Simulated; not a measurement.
# Geometry relaxation, with input and output: Si2H6O

The run: geometry relaxation of Si2H6O. Method and program: RKS r2SCAN/cc-pVDZ.

The input holds or restrains some coordinates. It belongs to a series of runs on one base structure; here: pulled along the bonds that form and break, towards end A.

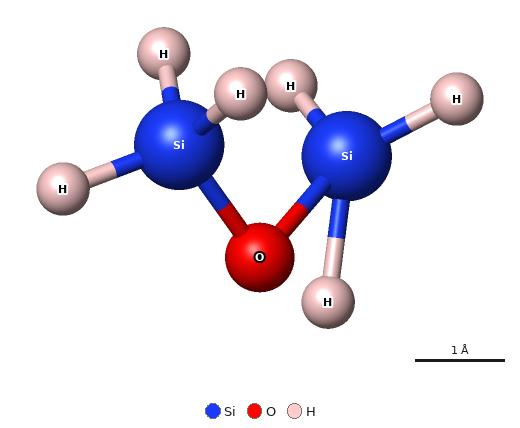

**Figure 1.** The structure as given in the input (ball-and-stick view, seen at a tilt).

### The input
```yaml
crystal:
  periodic: [false, false, false]
  atoms:
    - { symbol: Si, position_ang: [0.0, 0.0, 0.0] }
    - { symbol: O, position_ang: [1.0382, 0.0, 1.5673] }
    - { symbol: Si, position_ang: [-0.2765, -0.4067, 2.5309] }
    - { symbol: H, position_ang: [-1.2008, -1.2403, 1.7677] }
    - { symbol: H, position_ang: [0.1876, -1.1432, 3.7029] }
    - { symbol: H, position_ang: [-0.9605, 0.8095, 2.9606] }
    - { symbol: H, position_ang: [1.629, 0.0, 0.3193] }
    - { symbol: H, position_ang: [-0.6877, 1.1914, -0.4862] }
    - { symbol: H, position_ang: [-0.6877, -1.1914, -0.4862] }
basis:
  gaussian: { orbitals: cc-pVDZ }
hamiltonian:
  xc: r2scan
relax:
  f_tol: 0.15
  max_steps: 25
  restrain:
    - { distance: [1, 6], at: 2.21, k: 30.0 }
    - { distance: [0, 1], at: 1.68, k: 30.0 }
    - { distance: [0, 6], at: 1.46, k: 30.0 }
```

Machine: 2 threads of Intel Xeon (Sapphire Rapids), 64 GiB of memory available, shared host.

Run as:
```bash
dft run input.yaml --threads 2 --pin off --max-ram 3072MiB --backend cpu --events-out ev --progress --plain --runs-dir out
```

### Log
```
The last accepted step is kept in [file] (removed where the run ends without a failure and the disk answers)
Engine: dft, x86_64-unknown-linux-gnu
Functional definition: r2SCAN
  parameter k0 = 0.174
  parameter k1 = 0.065
  parameter a1 = 4.9479
  exchange = r2scan_x(k0 = k0, k1 = k1, a1 = a1)
  correlation = r2scan_c
959 factors; their error is unknown
mean field evaluation 1: about -17889.8235 eV, gradient 4.8e1 eV
mean field evaluation 2: about -17846.6885 eV, gradient 1.4e2 eV
mean field evaluation 4: about -17894.0482 eV, gradient 8.0e0 eV
mean field evaluation 8: about -17894.2782 eV, gradient 1.2e-1 eV
mean field -17894.27821814 eV, -657.6025953392 hartree, gradient 4.9e-5 eV, S^2 0.000000; 0 other end points of the search recorded, 0 dependent functions left out
the calculation of the forces begins
reference -17894.27822864 eV, -657.6025957250 hartree; 21, 21 occupied and 59, 59 virtual orbitals, 959 factors
relax step   1: F+E_penalty+E_count = -17894.27821814 eV  Δ(F+E_penalty+E_count) = +0.000e0 eV  max|allowed force component| = 4.555e0 eV/Å  E_restraint = 11.51394045 eV  max|allowed force component, restraints' pulls added| = 2.731e1 eV/Å  Δτ_max = 0.0000 Å  (25 SCF iters, accepted)
  distance O 1 - H 6 = 1.3808 Å
  distance Si 0 - O 1 = 1.8800 Å
  distance Si 0 - H 6 = 1.6600 Å
these checks for a lower state are left out or cut short: starts, cluster_reference, orbital_swaps, neighbouring_geometries, increment
959 factors; their error is unknown
mean field evaluation 16: about -17895.2512 eV, gradient 9.5e0 eV
mean field -17895.76134458 eV, -657.6570992307 hartree, gradient 7.8e-5 eV, S^2 0.000000; 0 other end points of the search recorded, 0 dependent functions left out
the calculation of the forces begins
reference -17895.76135519 eV, -657.6570996206 hartree; 21, 21 occupied and 59, 59 virtual orbitals, 959 factors
relax step   2: F+E_penalty+E_count = -17895.76134458 eV  Δ(F+E_penalty+E_count) = -1.483e0 eV  max|allowed force component| = 3.701e0 eV/Å  E_restraint = 4.78286045 eV  max|allowed force component, restraints' pulls added| = 1.787e1 eV/Å  Δτ_max = 0.1949 Å  (30 SCF iters, accepted)
  distance O 1 - H 6 = 1.6845 Å
  distance Si 0 - O 1 = 1.8549 Å
  distance Si 0 - H 6 = 1.5700 Å
these checks for a lower state are left out or cut short: starts, cluster_reference, orbital_swaps, neighbouring_geometries, increment
959 factors; their error is unknown
mean field -17896.68458589 eV, -657.6910277228 hartree, gradient 6.7e-5 eV, S^2 0.000000; 0 other end points of the search recorded, 0 dependent functions left out
the calculation of the forces begins
reference -17896.68459648 eV, -657.6910281122 hartree; 21, 21 occupied and 59, 59 virtual orbitals, 959 factors
relax step   3: F+E_penalty+E_count = -17896.68458589 eV  Δ(F+E_penalty+E_count) = -9.232e-1 eV  max|allowed force component| = 2.864e0 eV/Å  E_restraint = 1.21564628 eV  max|allowed force component, restraints' pulls added| = 8.984e0 eV/Å  Δτ_max = 0.1949 Å  (29 SCF iters, accepted)
  distance O 1 - H 6 = 1.9579 Å
  distance Si 0 - O 1 = 1.7978 Å
  distance Si 0 - H 6 = 1.5201 Å
these checks for a lower state are left out or cut short: starts, cluster_reference, orbital_swaps, neighbouring_geometries, increment
959 factors; their error is unknown
mean field evaluation 32: about -17897.5967 eV, gradient 3.2e-4 eV
mean field -17897.59666500 eV, -657.7245460121 hartree, gradient 4.5e-6 eV, S^2 0.000000; 0 other end points of the search recorded, 0 dependent functions left out
the calculation of the forces begins
reference -17897.59667573 eV, -657.7245464065 hartree; 21, 21 occupied and 59, 59 virtual orbitals, 959 factors
relax step   4: F+E_penalty+E_count = -17897.59666500 eV  Δ(F+E_penalty+E_count) = -9.121e-1 eV  max|allowed force component| = 1.491e0 eV/Å  E_restraint = 0.11315830 eV  max|allowed force component, restraints' pulls added| = 3.039e0 eV/Å  Δτ_max = 0.1947 Å  (27 SCF iters, accepted)
  distance O 1 - H 6 = 2.1446 Å
  distance Si 0 - O 1 = 1.7237 Å
  distance Si 0 - H 6 = 1.4967 Å
these checks for a lower state are left out or cut short: starts, cluster_reference, orbital_swaps, neighbouring_geometries, increment
959 factors; their error is unknown
mean field -17898.29031658 eV, -657.7500372373 hartree, gradient 1.9e-5 eV, S^2 0.000000; 0 other end points of the search recorded, 0 dependent functions left out
the calculation of the forces begins
reference -17898.29032753 eV, -657.7500376397 hartree; 21, 21 occupied and 59, 59 virtual orbitals, 959 factors
relax step   5: F+E_penalty+E_count = -17898.29031658 eV  Δ(F+E_penalty+E_count) = -6.937e-1 eV  max|allowed force component| = 1.210e0 eV/Å  E_restraint = 0.01226759 eV  max|allowed force component, restraints' pulls added| = 6.037e-1 eV/Å  Δτ_max = 0.1911 Å  (26 SCF iters, accepted)
  distance O 1 - H 6 = 2.2373 Å
  distance Si 0 - O 1 = 1.6825 Å
  distance Si 0 - H 6 = 1.4681 Å
these checks for a lower state are left out or cut short: starts, cluster_reference, orbital_swaps, neighbouring_geometries, increment
959 factors; their error is unknown
mean field -17898.42958481 eV, -657.7551552503 hartree, gradient 1.5e-5 eV, S^2 0.000000; 0 other end points of the search recorded, 0 dependent functions left out
the calculation of the forces begins
reference -17898.42959587 eV, -657.7551556569 hartree; 21, 21 occupied and 59, 59 virtual orbitals, 959 factors
relax step   6: F+E_penalty+E_count = -17898.42958481 eV  Δ(F+E_penalty+E_count) = -1.393e-1 eV  max|allowed force component| = 1.153e0 eV/Å  E_restraint = 0.02438532 eV  max|allowed force component, restraints' pulls added| = 3.341e-1 eV/Å  Δτ_max = 0.2000 Å  (26 SCF iters, accepted)
  distance O 1 - H 6 = 2.2502 Å
  distance Si 0 - O 1 = 1.6774 Å
  distance Si 0 - H 6 = 1.4608 Å
these checks for a lower state are left out or cut short: starts, cluster_reference, orbital_swaps, neighbouring_geometries, increment
959 factors; their error is unknown
mean field -17898.48016854 eV, -657.7570141682 hartree, gradient 1.3e-5 eV, S^2 0.000000; 0 other end points of the search recorded, 0 dependent functions left out
the calculation of the forces begins
reference -17898.48017977 eV, -657.7570145810 hartree; 21, 21 occupied and 59, 59 virtual orbitals, 959 factors
relax step   7: F+E_penalty+E_count = -17898.48016854 eV  Δ(F+E_penalty+E_count) = -5.058e-2 eV  max|allowed force component| = 1.119e0 eV/Å  E_restraint = 0.02882180 eV  max|allowed force component, restraints' pulls added| = 1.405e-1 eV/Å  Δτ_max = 0.1649 Å  (26 SCF iters, accepted)
  distance O 1 - H 6 = 2.2535 Å
  distance Si 0 - O 1 = 1.6757 Å
  distance Si 0 - H 6 = 1.4571 Å
these checks for a lower state are left out or cut short: starts, cluster_reference, orbital_swaps, neighbouring_geometries, increment
959 factors; their error is unknown
mean field -17898.51372233 eV, -657.7582472472 hartree, gradient 1.4e-5 eV, S^2 0.000000; 0 other end points of the search recorded, 0 dependent functions left out
the calculation of the forces begins
reference -17898.51373372 eV, -657.7582476660 hartree; 21, 21 occupied and 59, 59 virtual orbitals, 959 factors
relax step   8: F+E_penalty+E_count = -17898.51372233 eV  Δ(F+E_penalty+E_count) = -3.355e-2 eV  max|allowed force component| = 1.030e0 eV/Å  E_restraint = 0.04945622 eV  max|allowed force component, restraints' pulls added| = 5.932e-1 eV/Å  Δτ_max = 0.1697 Å  (26 SCF iters, accepted)
  distance O 1 - H 6 = 2.2674 Å
  distance Si 0 - O 1 = 1.6792 Å
  distance Si 0 - H 6 = 1.4583 Å
these checks for a lower state are left out or cut short: starts, cluster_reference, orbital_swaps, neighbouring_geometries, increment
959 factors; their error is unknown
mean field evaluation 64: about -17898.5271 eV, gradient 1.6e-2 eV
mean field -17898.50205152 eV, -657.7578183529 hartree, gradient 4.6e-5 eV, S^2 0.000000; 0 other end points of the search recorded, 0 dependent functions left out
the calculation of the forces begins
reference -17898.50206291 eV, -657.7578187715 hartree; 21, 21 occupied and 59, 59 virtual orbitals, 959 factors
relax step   9: F+E_penalty+E_count = -17898.50205152 eV  Δ(F+E_penalty+E_count) = +1.167e-2 eV  max|allowed force component| = 1.065e0 eV/Å  E_restraint = 0.03019757 eV  max|allowed force component, restraints' pulls added| = 1.248e-2 eV/Å  Δτ_max = 0.0540 Å  (22 SCF iters, accepted)
  distance O 1 - H 6 = 2.2541 Å
  distance Si 0 - O 1 = 1.6730 Å
  distance Si 0 - H 6 = 1.4557 Å
```

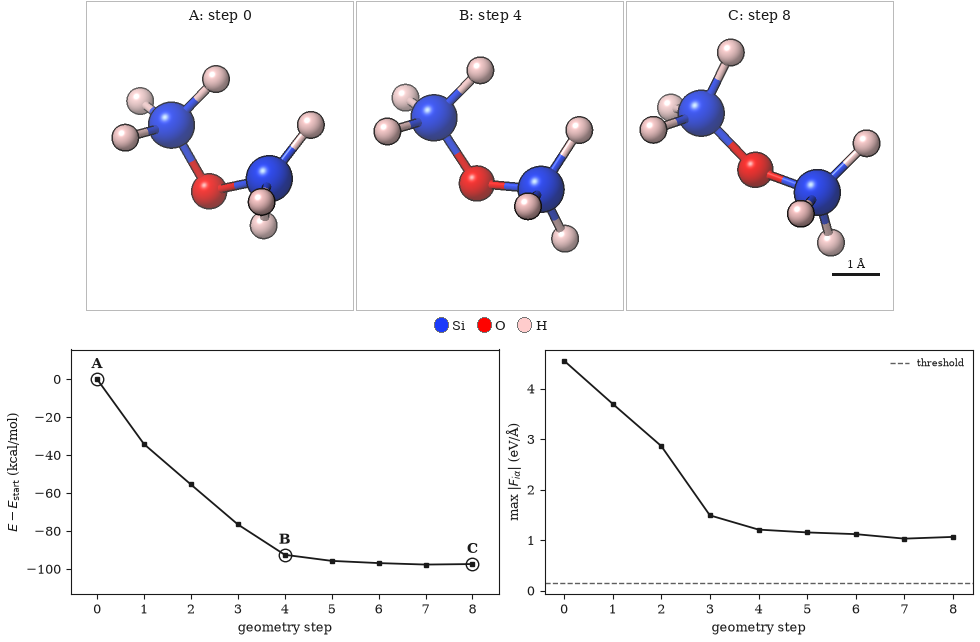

**Figure 2.** Frames of the restrained relaxation (ball-and-stick view, seen at a tilt) above the curves, on which the letters mark them (the first geometry is step 0 here and step 1 in the log).

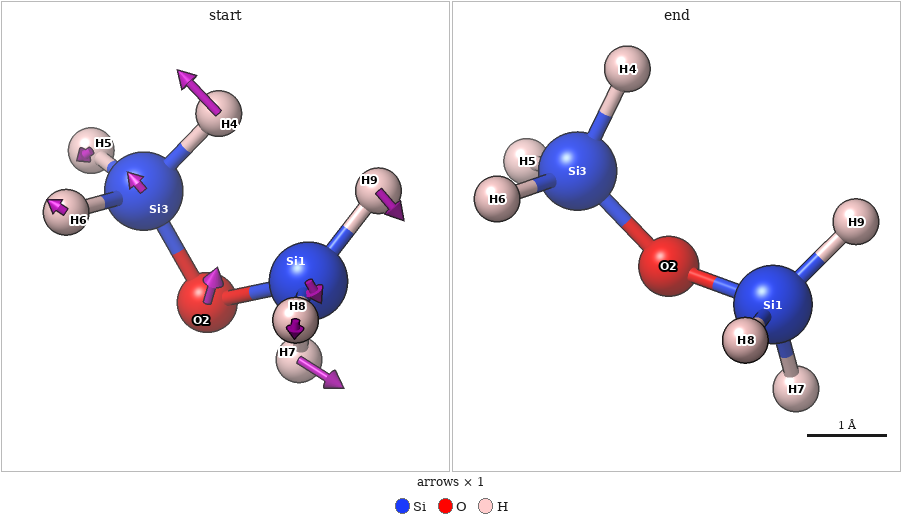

**Figure 3.** Before (left) and after (right) the restrained relaxation, at one scale (ball-and-stick view, seen at a tilt). The pink arrows give the displacements, at true length. The energy falls by 97.4 kcal/mol in 8 geometry steps. The largest force component goes from 4.6 to 1.1 eV/Å. The atom that moves furthest after the best rigid fit is H4 (0.79 Å). Largest moves by element: H 0.79 Å, O 0.56 Å, Si 0.38 Å. Among the contacts that change: Si1–O2 1.880 → 1.673 Å, Si1–H7 1.660 → 1.456 Å, Si1–H8 1.459 → 1.498 Å, Si3–H5 1.460 → 1.492 Å. Among the angles that change: O2–Si1–H7 45.4° → 91.9°, Si1–O2–Si3 92.6° → 136.3°, O2–Si1–H8 122.6° → 113.1°. (Atoms are counted from 1 in the order of the input.)

```
959 factors; their error is unknown
mean field -17898.50205152 eV, -657.7578183529 hartree, gradient 4.6e-5 eV, S^2 0.000000; 1 other end points of the search recorded, 0 dependent functions left out
the calculation of the forces begins
reference -17898.50206291 eV, -657.7578187715 hartree; 21, 21 occupied and 59, 59 virtual orbitals, 959 factors
Total energy: -17898.50206291 eV, -657.7578187715 hartree
Atom 0 at     0.340761     0.037383    -0.175493 Å, force     0.146031    -0.022036     0.179706 eV/Å
Atom 1 at     0.524214    -0.215922     1.468042 Å, force    -0.761307    -0.162697     0.877860 eV/Å
Atom 2 at    -0.498746    -0.468261     2.784183 Å, force     0.003818     0.000044     0.005237 eV/Å
Atom 3 at    -1.592162    -1.430328     2.426080 Å, force    -0.006037    -0.007240     0.001161 eV/Å
Atom 4 at     0.327846    -1.030474     3.892055 Å, force     0.006364    -0.003308     0.012479 eV/Å
Atom 5 at    -1.116845     0.824861     3.219925 Å, force    -0.005548     0.006215    -0.000753 eV/Å
Atom 6 at     1.780908     0.111157    -0.374448 Å, force     0.618751     0.183778    -1.064716 eV/Å
Atom 7 at    -0.396458     1.301022    -0.496625 Å, force    -0.000283     0.004426    -0.004320 eV/Å
Atom 8 at    -0.327919    -1.110139    -0.867419 Å, force    -0.001789     0.000819    -0.006654 eV/Å
Dipole moment:    -0.148403     0.006288    -0.080312 e Å
```

### Trajectory as extended XYZ (Å, eV, eV/Å), 9 frames, from step=1 to step=9
```
9
Properties=species:S:1:pos:R:3:forces:R:3 step=1 energy=-17894.27822
Si    0.0000    0.0000    0.0000    4.5554   0.1839  -2.0592
O     1.0382    0.0000    1.5673   -2.5480   0.0366   2.0627
Si   -0.2765   -0.4067    2.5309    0.4304  -0.0749   2.3526
H    -1.2008   -1.2403    1.7677   -0.4523  -0.4233  -0.3967
H     0.1876   -1.1432    3.7029    0.0355  -0.4756   0.7372
H    -0.9605    0.8095    2.9606   -0.4349   0.6199   0.1085
H     1.6290    0.0000    0.3193   -0.6133   0.0107  -3.6746
H    -0.6877    1.1914   -0.4862   -0.5610   0.7030   0.5847
H    -0.6877   -1.1914   -0.4862   -0.4118  -0.5803   0.2849
9
Properties=species:S:1:pos:R:3:forces:R:3 step=2 energy=-17895.76134
Si    0.0951    0.0015    0.0130    3.7008   0.1733  -0.3870
O     0.9550    0.0121    1.6564   -1.3025   0.3060  -0.7087
Si   -0.3107   -0.4177    2.5787   -0.7691  -0.1928   2.3081
H    -1.2071   -1.2455    1.7649   -0.6124  -0.4134  -0.1828
H     0.1880   -1.1528    3.7192    0.0253  -0.6049   0.9581
H    -0.9701    0.8190    2.9653   -0.7647   0.5910   0.4221
H     1.6609    0.0008    0.1271   -0.5747   0.0494  -3.3132
H    -0.6859    1.1897   -0.4722    0.0568   0.1203   0.5586
H    -0.6835   -1.1878   -0.4762    0.2404  -0.0289   0.3449
9
Properties=species:S:1:pos:R:3:forces:R:3 step=3 energy=-17896.68459
Si    0.1791    0.0047    0.0558    2.0717   0.1782  -0.4109
O     0.8753    0.0250    1.7132    0.7017   0.7156  -2.8642
Si   -0.3428   -0.4244    2.6205   -2.2057  -0.6072   2.5992
H    -1.2201   -1.2522    1.7661   -0.5951  -0.3463   0.0656
H     0.1881   -1.1644    3.7377    0.0366  -0.6156   1.0282
H    -0.9883    0.8280    2.9775   -0.8904   0.5127   0.6094
H     1.6944   -0.0012   -0.0650   -0.4454   0.0722  -2.2588
H    -0.6754    1.1833   -0.4615    0.5780  -0.2622   0.6820
H    -0.6687   -1.1796   -0.4681    0.7487   0.3527   0.5495
9
Properties=species:S:1:pos:R:3:forces:R:3 step=4 energy=-17897.59667
Si    0.2563    0.0112    0.0618    0.8659   0.1683  -0.8522
O     0.8222    0.0410    1.6897    0.2368   0.2225  -1.4818
Si   -0.3892   -0.4300    2.6697   -1.1367  -0.2507   1.1975
H    -1.2546   -1.2667    1.7886   -0.4618  -0.2138   0.3200
H     0.1840   -1.1858    3.7788   -0.0071  -0.3213   0.6678
H    -1.0358    0.8405    3.0162   -0.6709   0.2312   0.5974
H     1.7183   -0.0007   -0.2582   -0.2868   0.0884  -1.4914
H    -0.6378    1.1732   -0.4296    0.6691  -0.2255   0.5356
H    -0.6219   -1.1634   -0.4407    0.7916   0.3010   0.5070
9
Properties=species:S:1:pos:R:3:forces:R:3 step=5 energy=-17898.29032
Si    0.3074    0.0248   -0.0210    0.3509   0.0333  -0.4070
O     0.7881    0.0062    1.5912   -0.9005  -0.2142   0.9739
Si   -0.4251   -0.4245    2.7032    0.0969   0.0475  -0.1930
H    -1.3613   -1.2993    1.9144   -0.1588   0.0036   0.2877
H     0.1677   -1.1807    3.8351    0.0401   0.0118   0.1631
H    -1.1136    0.8291    3.1247   -0.1347  -0.0233   0.2287
H     1.7126    0.0336   -0.4461    0.1911   0.1033  -1.2095
H    -0.5381    1.2228   -0.3989    0.2508  -0.1155   0.0938
H    -0.4962   -1.1928   -0.4263    0.2642   0.1535   0.0622
9
Properties=species:S:1:pos:R:3:forces:R:3 step=6 energy=-17898.42959
Si    0.3201    0.0284   -0.0797    0.3284   0.0533  -0.2091
O     0.7112   -0.0646    1.5488   -0.8244  -0.1112   0.9596
Si   -0.4536   -0.4386    2.7191    0.0448  -0.0292   0.1841
H    -1.4642   -1.3491    2.0784   -0.0496   0.0387   0.1264
H     0.2149   -1.1231    3.8641    0.0130  -0.0150   0.0079
H    -1.1146    0.8157    3.1986   -0.0643  -0.0169   0.0154
H     1.7320    0.0787   -0.4514    0.3870   0.0816  -1.1534
H    -0.4696    1.2561   -0.4488    0.0727  -0.0885   0.0639
H    -0.4346   -1.1841   -0.5528    0.0925   0.0871   0.0054
9
Properties=species:S:1:pos:R:3:forces:R:3 step=7 energy=-17898.48017
Si    0.3319    0.0311   -0.1240    0.2278   0.0042   0.0245
O     0.6420   -0.1327    1.5146   -0.8088  -0.1430   0.9734
Si   -0.4722   -0.4491    2.7481    0.0286  -0.0092   0.0504
H    -1.5356   -1.3721    2.2253   -0.0135   0.0172   0.0543
H     0.2548   -1.0925    3.8805    0.0184  -0.0078   0.0135
H    -1.1069    0.8258    3.2125   -0.0178  -0.0098   0.0046
H     1.7543    0.1062   -0.4306    0.5086   0.1500  -1.1194
H    -0.4530    1.2664   -0.4570    0.0368  -0.0339   0.0066
H    -0.3737   -1.1638   -0.6931    0.0198   0.0325  -0.0080
9
Properties=species:S:1:pos:R:3:forces:R:3 step=8 energy=-17898.51372
Si    0.3409    0.0306   -0.1655    0.1993  -0.0374   0.2285
O     0.5617   -0.2022    1.4827   -0.8591  -0.1787   0.8144
Si   -0.4950   -0.4645    2.7783    0.0392  -0.0293  -0.0234
H    -1.6006   -1.4073    2.3780    0.0874   0.0745   0.0316
H     0.3003   -1.0545    3.8984   -0.0161  -0.0039  -0.0419
H    -1.0969    0.8322    3.2307   -0.0111  -0.0189  -0.0296
H     1.7758    0.1400   -0.4014    0.5399   0.1425  -1.0303
H    -0.4172    1.2811   -0.4899   -0.0250  -0.0041   0.0136
H    -0.3274   -1.1362   -0.8350    0.0455   0.0554   0.0372
9
Properties=species:S:1:pos:R:3:forces:R:3 step=9 energy=-17898.50205
Si    0.3408    0.0374   -0.1755    0.1460  -0.0220   0.1797
O     0.5242   -0.2159    1.4680   -0.7613  -0.1627   0.8779
Si   -0.4987   -0.4683    2.7842    0.0038   0.0000   0.0052
H    -1.5922   -1.4303    2.4261   -0.0060  -0.0072   0.0012
H     0.3278   -1.0305    3.8921    0.0064  -0.0033   0.0125
H    -1.1168    0.8249    3.2199   -0.0055   0.0062  -0.0008
H     1.7809    0.1112   -0.3744    0.6188   0.1838  -1.0647
H    -0.3965    1.3010   -0.4966   -0.0003   0.0044  -0.0043
H    -0.3279   -1.1101   -0.8674   -0.0018   0.0008  -0.0067
```

### Results in brief

- outcome: converged under the restraints of the input
- total energy: −17898.5021 eV
- mean-field energy: −17898.5021 eV
- largest force (length of the vector) at the end, held atoms and coordinates included: 1.245 eV/Å
- wall time: 19 s (CPU time 36 s)
- peak memory: 0.16 GiB
